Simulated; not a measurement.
# Band structure of 1T-MgCl₂ 4 layers

1T-MgCl₂ 4 layers, with a = 3.624 Å in the plane. These bands were computed with PBE (a plane-wave cutoff of 420 eV and 18 × 18 × 1 k-points). Zero is the top of the valence band.

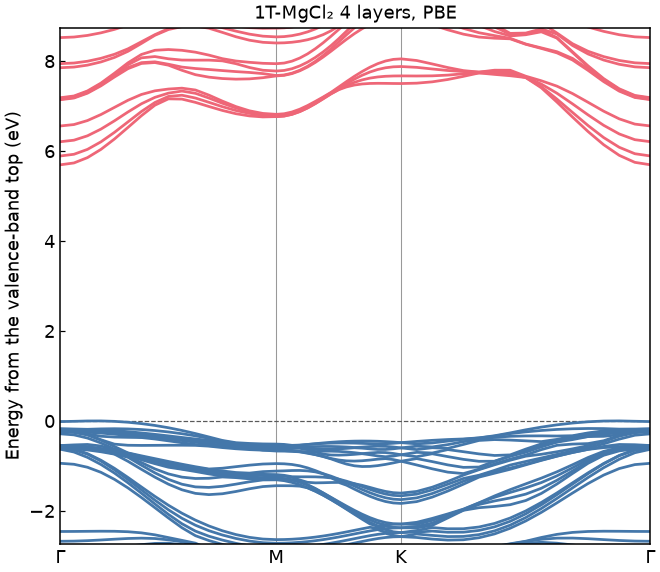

**Where on the path does the valence band peak?** Between Γ and K (about 12 % of the way from Γ). Another maximum, between Γ and M (about 19 % of the way from Γ), lies only 1 meV lower.

**Where does the lowest empty state lie?** At Γ.

**Is the gap on this path direct, and how large is it?** Indirect, 5.69 eV; the smallest vertical gap is 5.71 eV.

PBE as a rule gives too small a gap, so the measured one is probably larger.

Cost of the run (SCF, bands and DOS, PBE-D3(BJ), MgCl2, 12 atoms, k-mesh 18×18×1, cutoff 420 eV): 89 s of wall time on 4 threads of Intel Xeon at 2.50GHz (Skylake/Cascade Lake), shared host.
